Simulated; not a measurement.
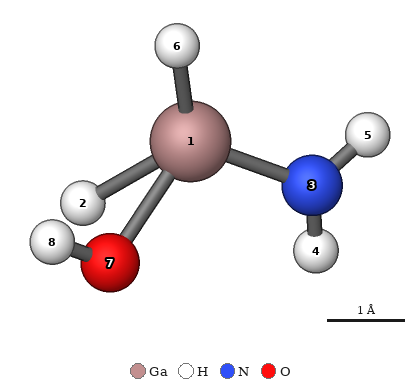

*The structure as given in the input (ball-and-stick view, seen at a tilt; atoms are numbered from 1 in the order of the input). Sticks mark near contacts.*

Bond lengths as drawn: Ga–H 1.56 to 1.78 Å, Ga–N 1.81 Å, Ga–O 1.95 Å, H–N 1.02 Å and H–O 0.98 Å.

Run report: GaNH5O, molecular dynamics (part 1 of 3)

The run: molecular dynamics of GaNH5O, multiplicity 2. Method and program: UKS LDA/def2-SVP.

It belongs to a series of runs on one base structure; here: dynamics from the highest image of the converged band. Figures and captions count atoms from 1; the log counts them from 0 in places.

## What the program printed
```
Engine: dft, aarch64-unknown-linux-gnu
Functional definition: SPW92
  exchange = slater_x
  correlation = pw_c
960 factors; their error is unknown
mean field evaluation 1: about -55861.6299 eV, gradient 6.2e1 eV
mean field evaluation 2: about -55774.7619 eV, gradient 1.4e2 eV
mean field evaluation 4: about -55874.8830 eV, gradient 1.2e1 eV
mean field evaluation 8: about -55875.3705 eV, gradient 8.7e-2 eV
mean field evaluation 16: about -55875.3316 eV, gradient 3.6e-5 eV
mean field -55875.33164390 eV, -2053.3805642534 hartree, gradient 6.7e-6 eV, S^2 0.751063; 0 other end points of the search recorded, 0 dependent functions left out
the calculation of the forces begins
reference -55875.33168066 eV, -2053.3805656041 hartree; 26, 25 occupied and 59, 60 virtual orbitals, 960 factors
md step     0: t =     0.00 fs  T =   100.0 K  F+E_penalty+E_count = -55875.33164390 eV  E_kin = 0.077556 eV  conserved = -55875.25408790 eV  (29 SCF iters)
these checks for a lower state are left out or cut short: starts, cluster_reference, orbital_swaps, neighbouring_geometries, increment
960 factors; their error is unknown
mean field -55875.33053047 eV, -2053.3805233353 hartree, gradient 1.4e-5 eV, S^2 0.751074; 0 other end points of the search recorded, 0 dependent functions left out
the calculation of the forces begins
reference -55875.33056721 eV, -2053.3805246857 hartree; 26, 25 occupied and 59, 60 virtual orbitals, 960 factors
md step     1: t =     0.50 fs  T =    98.6 K  F+E_penalty+E_count = -55875.33053047 eV  E_kin = 0.076466 eV  conserved = -55875.25406409 eV  (32 SCF iters)
[... from here on the SCF iterations and repeated set-up lines of each step are left out, up to the last step ...]
md step     2: t =     1.00 fs  T =    94.9 K  F+E_penalty+E_count = -55875.32758185 eV  E_kin = 0.073584 eV  conserved = -55875.25399761 eV  (31 SCF iters)
md step     3: t =     1.50 fs  T =    90.2 K  F+E_penalty+E_count = -55875.32383785 eV  E_kin = 0.069920 eV  conserved = -55875.25391774 eV  (31 SCF iters)
md step     4: t =     2.00 fs  T =    86.0 K  F+E_penalty+E_count = -55875.32054104 eV  E_kin = 0.066680 eV  conserved = -55875.25386105 eV  (32 SCF iters)
md step     5: t =     2.50 fs  T =    83.4 K  F+E_penalty+E_count = -55875.31857327 eV  E_kin = 0.064720 eV  conserved = -55875.25385290 eV  (33 SCF iters)
md step     6: t =     3.00 fs  T =    82.7 K  F+E_penalty+E_count = -55875.31806462 eV  E_kin = 0.064170 eV  conserved = -55875.25389439 eV  (32 SCF iters)
md step     7: t =     3.50 fs  T =    83.1 K  F+E_penalty+E_count = -55875.31837419 eV  E_kin = 0.064412 eV  conserved = -55875.25396260 eV  (32 SCF iters)
md step     8: t =     4.00 fs  T =    83.1 K  F+E_penalty+E_count = -55875.31844194 eV  E_kin = 0.064419 eV  conserved = -55875.25402326 eV  (32 SCF iters)
md step     9: t =     4.50 fs  T =    81.6 K  F+E_penalty+E_count = -55875.31731778 eV  E_kin = 0.063270 eV  conserved = -55875.25404789 eV  (33 SCF iters)
md step    10: t =     5.00 fs  T =    78.1 K  F+E_penalty+E_count = -55875.31460670 eV  E_kin = 0.060581 eV  conserved = -55875.25402586 eV  (32 SCF iters)
md step    11: t =     5.50 fs  T =    73.1 K  F+E_penalty+E_count = -55875.31064159 eV  E_kin = 0.056675 eV  conserved = -55875.25396671 eV  (32 SCF iters)
md step    12: t =     6.00 fs  T =    67.6 K  F+E_penalty+E_count = -55875.30633691 eV  E_kin = 0.052442 eV  conserved = -55875.25389525 eV  (33 SCF iters)
md step    13: t =     6.50 fs  T =    63.1 K  F+E_penalty+E_count = -55875.30280163 eV  E_kin = 0.048961 eV  conserved = -55875.25384105 eV  (26 SCF iters)
md step    14: t =     7.00 fs  T =    60.7 K  F+E_penalty+E_count = -55875.30087475 eV  E_kin = 0.047047 eV  conserved = -55875.25382733 eV  (26 SCF iters)
md step    15: t =     7.50 fs  T =    60.5 K  F+E_penalty+E_count = -55875.30076784 eV  E_kin = 0.046908 eV  conserved = -55875.25386023 eV  (26 SCF iters)
md step    16: t =     8.00 fs  T =    61.9 K  F+E_penalty+E_count = -55875.30196925 eV  E_kin = 0.048043 eV  conserved = -55875.25392605 eV  (25 SCF iters)
md step    17: t =     8.50 fs  T =    63.8 K  F+E_penalty+E_count = -55875.30345980 eV  E_kin = 0.049464 eV  conserved = -55875.25399608 eV  (32 SCF iters)
md step    18: t =     9.00 fs  T =    64.6 K  F+E_penalty+E_count = -55875.30416172 eV  E_kin = 0.050124 eV  conserved = -55875.25403818 eV  (29 SCF iters)
md step    19: t =     9.50 fs  T =    63.7 K  F+E_penalty+E_count = -55875.30343457 eV  E_kin = 0.049403 eV  conserved = -55875.25403167 eV  (32 SCF iters)
md step    20: t =    10.00 fs  T =    61.1 K  F+E_penalty+E_count = -55875.30139216 eV  E_kin = 0.047414 eV  conserved = -55875.25397781 eV  (31 SCF iters)
md step    21: t =    10.50 fs  T =    58.0 K  F+E_penalty+E_count = -55875.29887922 eV  E_kin = 0.044978 eV  conserved = -55875.25390078 eV  (31 SCF iters)
md step    22: t =    11.00 fs  T =    55.8 K  F+E_penalty+E_count = -55875.29709453 eV  E_kin = 0.043257 eV  conserved = -55875.25383715 eV  (27 SCF iters)
md step    23: t =    11.50 fs  T =    55.7 K  F+E_penalty+E_count = -55875.29702627 eV  E_kin = 0.043209 eV  conserved = -55875.25381755 eV  (25 SCF iters)
md step    24: t =    12.00 fs  T =    58.2 K  F+E_penalty+E_count = -55875.29898057 eV  E_kin = 0.045130 eV  conserved = -55875.25385066 eV  (25 SCF iters)
md step    25: t =    12.50 fs  T =    62.6 K  F+E_penalty+E_count = -55875.30244686 eV  E_kin = 0.048527 eV  conserved = -55875.25391939 eV  (32 SCF iters)
md step    26: t =    13.00 fs  T =    67.5 K  F+E_penalty+E_count = -55875.30635986 eV  E_kin = 0.052369 eV  conserved = -55875.25399061 eV  (32 SCF iters)
md step    27: t =    13.50 fs  T =    71.7 K  F+E_penalty+E_count = -55875.30960740 eV  E_kin = 0.055575 eV  conserved = -55875.25403283 eV  (33 SCF iters)
md step    28: t =    14.00 fs  T =    74.1 K  F+E_penalty+E_count = -55875.31152317 eV  E_kin = 0.057494 eV  conserved = -55875.25402946 eV  (32 SCF iters)
md step    29: t =    14.50 fs  T =    75.0 K  F+E_penalty+E_count = -55875.31215083 eV  E_kin = 0.058167 eV  conserved = -55875.25398405 eV  (32 SCF iters)
md step    30: t =    15.00 fs  T =    75.1 K  F+E_penalty+E_count = -55875.31219310 eV  E_kin = 0.058276 eV  conserved = -55875.25391708 eV  (32 SCF iters)
md step    31: t =    15.50 fs  T =    75.9 K  F+E_penalty+E_count = -55875.31269214 eV  E_kin = 0.058835 eV  conserved = -55875.25385745 eV  (32 SCF iters)
md step    32: t =    16.00 fs  T =    78.3 K  F+E_penalty+E_count = -55875.31457737 eV  E_kin = 0.060746 eV  conserved = -55875.25383107 eV  (32 SCF iters)
md step    33: t =    16.50 fs  T =    83.0 K  F+E_penalty+E_count = -55875.31825995 eV  E_kin = 0.064410 eV  conserved = -55875.25385023 eV  (32 SCF iters)
md step    34: t =    17.00 fs  T =    89.7 K  F+E_penalty+E_count = -55875.32344165 eV  E_kin = 0.069534 eV  conserved = -55875.25390792 eV  (32 SCF iters)
md step    35: t =    17.50 fs  T =    97.0 K  F+E_penalty+E_count = -55875.32922995 eV  E_kin = 0.075251 eV  conserved = -55875.25397882 eV  (32 SCF iters)
md step    36: t =    18.00 fs  T =   103.8 K  F+E_penalty+E_count = -55875.33453175 eV  E_kin = 0.080501 eV  conserved = -55875.25403047 eV  (32 SCF iters)
md step    37: t =    18.50 fs  T =   109.0 K  F+E_penalty+E_count = -55875.33856122 eV  E_kin = 0.084525 eV  conserved = -55875.25403670 eV  (29 SCF iters)
md step    38: t =    19.00 fs  T =   112.5 K  F+E_penalty+E_count = -55875.34123610 eV  E_kin = 0.087244 eV  conserved = -55875.25399242 eV  (32 SCF iters)
md step    39: t =    19.50 fs  T =   115.2 K  F+E_penalty+E_count = -55875.34325460 eV  E_kin = 0.089338 eV  conserved = -55875.25391699 eV  (32 SCF iters)
md step    40: t =    20.00 fs  T =   118.6 K  F+E_penalty+E_count = -55875.34579217 eV  E_kin = 0.091946 eV  conserved = -55875.25384649 eV  (32 SCF iters)
md step    41: t =    20.50 fs  T =   123.9 K  F+E_penalty+E_count = -55875.34994434 eV  E_kin = 0.096129 eV  conserved = -55875.25381562 eV  (32 SCF iters)
md step    42: t =    21.00 fs  T =   132.0 K  F+E_penalty+E_count = -55875.35619389 eV  E_kin = 0.102355 eV  conserved = -55875.25383929 eV  (32 SCF iters)
md step    43: t =    21.50 fs  T =   142.2 K  F+E_penalty+E_count = -55875.36418080 eV  E_kin = 0.110275 eV  conserved = -55875.25390540 eV  (32 SCF iters)
md step    44: t =    22.00 fs  T =   153.3 K  F+E_penalty+E_count = -55875.37288563 eV  E_kin = 0.118903 eV  conserved = -55875.25398275 eV  (32 SCF iters)
md step    45: t =    22.50 fs  T =   163.8 K  F+E_penalty+E_count = -55875.38110855 eV  E_kin = 0.127071 eV  conserved = -55875.25403802 eV  (30 SCF iters)
md step    46: t =    23.00 fs  T =   172.7 K  F+E_penalty+E_count = -55875.38798853 eV  E_kin = 0.133938 eV  conserved = -55875.25405064 eV  (31 SCF iters)
md step    47: t =    23.50 fs  T =   179.6 K  F+E_penalty+E_count = -55875.39332831 eV  E_kin = 0.139309 eV  conserved = -55875.25401960 eV  (30 SCF iters)
md step    48: t =    24.00 fs  T =   185.2 K  F+E_penalty+E_count = -55875.39761443 eV  E_kin = 0.143653 eV  conserved = -55875.25396162 eV  (32 SCF iters)
md step    49: t =    24.50 fs  T =   190.6 K  F+E_penalty+E_count = -55875.40175677 eV  E_kin = 0.147853 eV  conserved = -55875.25390359 eV  (30 SCF iters)
md step    50: t =    25.00 fs  T =   197.0 K  F+E_penalty+E_count = -55875.40666579 eV  E_kin = 0.152794 eV  conserved = -55875.25387226 eV  (31 SCF iters)
md step    51: t =    25.50 fs  T =   204.9 K  F+E_penalty+E_count = -55875.41283305 eV  E_kin = 0.158949 eV  conserved = -55875.25388371 eV  (31 SCF iters)
md step    52: t =    26.00 fs  T =   214.2 K  F+E_penalty+E_count = -55875.42008271 eV  E_kin = 0.166147 eV  conserved = -55875.25393556 eV  (31 SCF iters)
md step    53: t =    26.50 fs  T =   223.8 K  F+E_penalty+E_count = -55875.42761135 eV  E_kin = 0.173605 eV  conserved = -55875.25400631 eV  (32 SCF iters)
md step    54: t =    27.00 fs  T =   232.4 K  F+E_penalty+E_count = -55875.43432348 eV  E_kin = 0.180260 eV  conserved = -55875.25406376 eV  (31 SCF iters)
md step    55: t =    27.50 fs  T =   238.9 K  F+E_penalty+E_count = -55875.43933344 eV  E_kin = 0.185254 eV  conserved = -55875.25407914 eV  (32 SCF iters)
md step    56: t =    28.00 fs  T =   242.9 K  F+E_penalty+E_count = -55875.44240870 eV  E_kin = 0.188366 eV  conserved = -55875.25404261 eV  (42 SCF iters)
md step    57: t =    28.50 fs  T =   245.2 K  F+E_penalty+E_count = -55875.44412320 eV  E_kin = 0.190155 eV  conserved = -55875.25396848 eV  (31 SCF iters)
md step    58: t =    29.00 fs  T =   247.2 K  F+E_penalty+E_count = -55875.44562254 eV  E_kin = 0.191730 eV  conserved = -55875.25389216 eV  (31 SCF iters)
md step    59: t =    29.50 fs  T =   250.4 K  F+E_penalty+E_count = -55875.44808817 eV  E_kin = 0.194238 eV  conserved = -55875.25384985 eV  (31 SCF iters)
md step    60: t =    30.00 fs  T =   255.7 K  F+E_penalty+E_count = -55875.45218234 eV  E_kin = 0.198322 eV  conserved = -55875.25385989 eV  (33 SCF iters)
md step    61: t =    30.50 fs  T =   262.8 K  F+E_penalty+E_count = -55875.45776745 eV  E_kin = 0.203854 eV  conserved = -55875.25391328 eV  (33 SCF iters)
md step    62: t =    31.00 fs  T =   270.8 K  F+E_penalty+E_count = -55875.46403991 eV  E_kin = 0.210059 eV  conserved = -55875.25398070 eV  (33 SCF iters)
md step    63: t =    31.50 fs  T =   278.4 K  F+E_penalty+E_count = -55875.46997745 eV  E_kin = 0.215948 eV  conserved = -55875.25402917 eV  (32 SCF iters)
md step    64: t =    32.00 fs  T =   284.7 K  F+E_penalty+E_count = -55875.47484749 eV  E_kin = 0.220810 eV  conserved = -55875.25403780 eV  (32 SCF iters)
md step    65: t =    32.50 fs  T =   289.5 K  F+E_penalty+E_count = -55875.47853622 eV  E_kin = 0.224532 eV  conserved = -55875.25400439 eV  (32 SCF iters)
md step    66: t =    33.00 fs  T =   293.5 K  F+E_penalty+E_count = -55875.48158561 eV  E_kin = 0.227642 eV  conserved = -55875.25394392 eV  (33 SCF iters)
md step    67: t =    33.50 fs  T =   297.9 K  F+E_penalty+E_count = -55875.48495887 eV  E_kin = 0.231077 eV  conserved = -55875.25388146 eV  (33 SCF iters)
md step    68: t =    34.00 fs  T =   304.0 K  F+E_penalty+E_count = -55875.48964414 eV  E_kin = 0.235801 eV  conserved = -55875.25384294 eV  (32 SCF iters)
md step    69: t =    34.50 fs  T =   312.5 K  F+E_penalty+E_count = -55875.49624536 eV  E_kin = 0.242400 eV  conserved = -55875.25384557 eV  (33 SCF iters)
md step    70: t =    35.00 fs  T =   323.4 K  F+E_penalty+E_count = -55875.50471495 eV  E_kin = 0.250825 eV  conserved = -55875.25388993 eV  (33 SCF iters)
md step    71: t =    35.50 fs  T =   335.7 K  F+E_penalty+E_count = -55875.51434823 eV  E_kin = 0.260390 eV  conserved = -55875.25395801 eV  (33 SCF iters)
md step    72: t =    36.00 fs  T =   348.2 K  F+E_penalty+E_count = -55875.52406959 eV  E_kin = 0.270050 eV  conserved = -55875.25401909 eV  (33 SCF iters)
md step    73: t =    36.50 fs  T =   359.6 K  F+E_penalty+E_count = -55875.53291116 eV  E_kin = 0.278868 eV  conserved = -55875.25404345 eV  (32 SCF iters)
md step    74: t =    37.00 fs  T =   369.3 K  F+E_penalty+E_count = -55875.54047019 eV  E_kin = 0.286452 eV  conserved = -55875.25401856 eV  (33 SCF iters)
md step    75: t =    37.50 fs  T =   378.0 K  F+E_penalty+E_count = -55875.54710369 eV  E_kin = 0.293147 eV  conserved = -55875.25395701 eV  (33 SCF iters)
md step    76: t =    38.00 fs  T =   386.6 K  F+E_penalty+E_count = -55875.55373338 eV  E_kin = 0.299841 eV  conserved = -55875.25389204 eV  (33 SCF iters)
md step    77: t =    38.50 fs  T =   396.5 K  F+E_penalty+E_count = -55875.56134040 eV  E_kin = 0.307481 eV  conserved = -55875.25385955 eV  (32 SCF iters)
md step    78: t =    39.00 fs  T =   408.2 K  F+E_penalty+E_count = -55875.57042294 eV  E_kin = 0.316546 eV  conserved = -55875.25387718 eV  (33 SCF iters)
md step    79: t =    39.50 fs  T =   421.4 K  F+E_penalty+E_count = -55875.58072348 eV  E_kin = 0.326787 eV  conserved = -55875.25393605 eV  (32 SCF iters)
md step    80: t =    40.00 fs  T =   435.0 K  F+E_penalty+E_count = -55875.59136050 eV  E_kin = 0.337353 eV  conserved = -55875.25400709 eV  (32 SCF iters)
md step    81: t =    40.50 fs  T =   447.7 K  F+E_penalty+E_count = -55875.60126189 eV  E_kin = 0.347202 eV  conserved = -55875.25405960 eV  (32 SCF iters)
md step    82: t =    41.00 fs  T =   458.5 K  F+E_penalty+E_count = -55875.60964040 eV  E_kin = 0.355566 eV  conserved = -55875.25407462 eV  (70 SCF iters)
md step    83: t =    41.50 fs  T =   467.1 K  F+E_penalty+E_count = -55875.61628889 eV  E_kin = 0.362238 eV  conserved = -55875.25405107 eV  (33 SCF iters)
md step    84: t =    42.00 fs  T =   474.0 K  F+E_penalty+E_count = -55875.62159930 eV  E_kin = 0.367596 eV  conserved = -55875.25400299 eV  (33 SCF iters)
md step    85: t =    42.50 fs  T =   480.2 K  F+E_penalty+E_count = -55875.62634271 eV  E_kin = 0.372390 eV  conserved = -55875.25395260 eV  (33 SCF iters)
md step    86: t =    43.00 fs  T =   486.6 K  F+E_penalty+E_count = -55875.63131776 eV  E_kin = 0.377396 eV  conserved = -55875.25392217 eV  (33 SCF iters)
md step    87: t =    43.50 fs  T =   493.9 K  F+E_penalty+E_count = -55875.63699695 eV  E_kin = 0.383070 eV  conserved = -55875.25392662 eV  (34 SCF iters)
md step    88: t =    44.00 fs  T =   502.0 K  F+E_penalty+E_count = -55875.64329567 eV  E_kin = 0.389329 eV  conserved = -55875.25396685 eV  (34 SCF iters)
md step    89: t =    44.50 fs  T =   510.0 K  F+E_penalty+E_count = -55875.64956494 eV  E_kin = 0.395538 eV  conserved = -55875.25402737 eV  (34 SCF iters)
md step    90: t =    45.00 fs  T =   516.7 K  F+E_penalty+E_count = -55875.65484057 eV  E_kin = 0.400760 eV  conserved = -55875.25408104 eV  (34 SCF iters)
md step    91: t =    45.50 fs  T =   521.1 K  F+E_penalty+E_count = -55875.65826943 eV  E_kin = 0.404168 eV  conserved = -55875.25410118 eV  (34 SCF iters)
md step    92: t =    46.00 fs  T =   522.8 K  F+E_penalty+E_count = -55875.65952064 eV  E_kin = 0.405444 eV  conserved = -55875.25407660 eV  (34 SCF iters)
md step    93: t =    46.50 fs  T =   522.1 K  F+E_penalty+E_count = -55875.65895463 eV  E_kin = 0.404934 eV  conserved = -55875.25402042 eV  (33 SCF iters)
md step    94: t =    47.00 fs  T =   520.2 K  F+E_penalty+E_count = -55875.65742544 eV  E_kin = 0.403462 eV  conserved = -55875.25396392 eV  (33 SCF iters)
md step    95: t =    47.50 fs  T =   518.2 K  F+E_penalty+E_count = -55875.65580744 eV  E_kin = 0.401869 eV  conserved = -55875.25393867 eV  (33 SCF iters)
md step    96: t =    48.00 fs  T =   516.5 K  F+E_penalty+E_count = -55875.65451781 eV  E_kin = 0.400560 eV  conserved = -55875.25395740 eV  (33 SCF iters)
md step    97: t =    48.50 fs  T =   514.9 K  F+E_penalty+E_count = -55875.65331677 eV  E_kin = 0.399308 eV  conserved = -55875.25400827 eV  (33 SCF iters)
md step    98: t =    49.00 fs  T =   512.4 K  F+E_penalty+E_count = -55875.65147811 eV  E_kin = 0.397413 eV  conserved = -55875.25406469 eV  (33 SCF iters)
md step    99: t =    49.50 fs  T =   508.1 K  F+E_penalty+E_count = -55875.64819100 eV  E_kin = 0.394090 eV  conserved = -55875.25410079 eV  (33 SCF iters)
md step   100: t =    50.00 fs  T =   501.4 K  F+E_penalty+E_count = -55875.64295209 eV  E_kin = 0.388848 eV  conserved = -55875.25410429 eV  (32 SCF iters)
md step   101: t =    50.50 fs  T =   492.1 K  F+E_penalty+E_count = -55875.63576190 eV  E_kin = 0.381684 eV  conserved = -55875.25407773 eV  (32 SCF iters)
md step   102: t =    51.00 fs  T =   481.0 K  F+E_penalty+E_count = -55875.62708608 eV  E_kin = 0.373051 eV  conserved = -55875.25403476 eV  (32 SCF iters)
md step   103: t =    51.50 fs  T =   468.9 K  F+E_penalty+E_count = -55875.61764210 eV  E_kin = 0.363649 eV  conserved = -55875.25399297 eV  (32 SCF iters)
md step   104: t =    52.00 fs  T =   456.6 K  F+E_penalty+E_count = -55875.60811717 eV  E_kin = 0.354149 eV  conserved = -55875.25396830 eV  (32 SCF iters)
md step   105: t =    52.50 fs  T =   444.8 K  F+E_penalty+E_count = -55875.59891513 eV  E_kin = 0.344945 eV  conserved = -55875.25397001 eV  (32 SCF iters)
md step   106: t =    53.00 fs  T =   433.3 K  F+E_penalty+E_count = -55875.59001532 eV  E_kin = 0.336019 eV  conserved = -55875.25399640 eV  (32 SCF iters)
md step   107: t =    53.50 fs  T =   421.6 K  F+E_penalty+E_count = -55875.58100502 eV  E_kin = 0.326971 eV  conserved = -55875.25403394 eV  (32 SCF iters)
md step   108: t =    54.00 fs  T =   409.0 K  F+E_penalty+E_count = -55875.57129729 eV  E_kin = 0.317236 eV  conserved = -55875.25406131 eV  (32 SCF iters)
md step   109: t =    54.50 fs  T =   395.1 K  F+E_penalty+E_count = -55875.56046415 eV  E_kin = 0.306405 eV  conserved = -55875.25405951 eV  (32 SCF iters)
md step   110: t =    55.00 fs  T =   379.7 K  F+E_penalty+E_count = -55875.54852751 eV  E_kin = 0.294504 eV  conserved = -55875.25402379 eV  (31 SCF iters)
md step   111: t =    55.50 fs  T =   363.7 K  F+E_penalty+E_count = -55875.53603107 eV  E_kin = 0.282062 eV  conserved = -55875.25396867 eV  (32 SCF iters)
md step   112: t =    56.00 fs  T =   348.0 K  F+E_penalty+E_count = -55875.52382112 eV  E_kin = 0.269901 eV  conserved = -55875.25391995 eV  (32 SCF iters)
md step   113: t =    56.50 fs  T =   333.6 K  F+E_penalty+E_count = -55875.51265146 eV  E_kin = 0.258752 eV  conserved = -55875.25389985 eV  (32 SCF iters)
md step   114: t =    57.00 fs  T =   321.0 K  F+E_penalty+E_count = -55875.50284932 eV  E_kin = 0.248937 eV  conserved = -55875.25391264 eV  (31 SCF iters)
md step   115: t =    57.50 fs  T =   309.8 K  F+E_penalty+E_count = -55875.49424349 eV  E_kin = 0.240299 eV  conserved = -55875.25394492 eV  (31 SCF iters)
```

The LDA/def2-SVP dynamics run behind this (8 atoms in its input) took 3 min (wall time) on 2 threads of Arm Neoverse V2, with a peak memory of 0.17 GiB. The command was `dft run input.yaml --threads 2 --pin off --max-ram 3072MiB --backend cpu --events-out ev --progress --plain --runs-dir out`. The host was shared, so the time is rough. The program was a development build.
